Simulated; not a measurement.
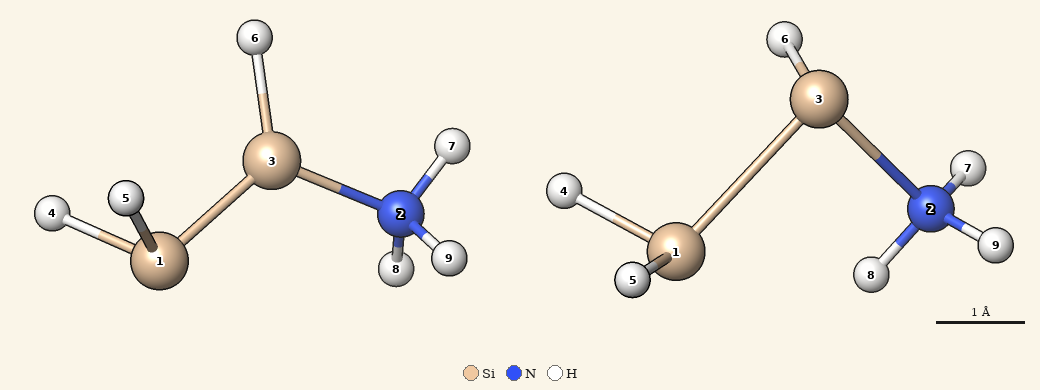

Two geometries of Si₂NH₆ (charge −1), drawn at one scale. One is the start of a relaxation, the other its converged end. A ball-and-stick model, seen from a free direction.

Method: RKS PBE-D4/def2-SVPD. (force threshold 0.03 eV/Å; at most 250 steps)

**Which of the two is the end point?**

The right one is the relaxed one. It is one of the separated reactants of a reaction. After 14 accepted moves (15 points after the start) the energy has fallen by 506.4 kJ/mol. Largest force component: 12 eV/Å at the start, 0.029 eV/Å at the end. The line search rejected the trial step at point 9 of the run. The largest move after the best rigid fit is that of Si3, 1.02 Å. Largest moves by element: Si 1.02 Å, H 0.95 Å, N 0.15 Å. Near-neighbour distances that change, for instance: Si1–Si3 1.827 → 2.402 Å, N2–Si3 1.688 → 2.123 Å, Si3–H6 1.420 → 1.559 Å, N2–H8 1.020 → 1.053 Å. Bond angles that change, for instance: Si1–Si3–N2 119.8° → 85.7°, N2–Si3–H6 118.0° → 87.0°, Si1–Si3–H6 122.2° → 93.0°. Cost: 39 s on 2 threads of Arm Neoverse V1 (shared host).
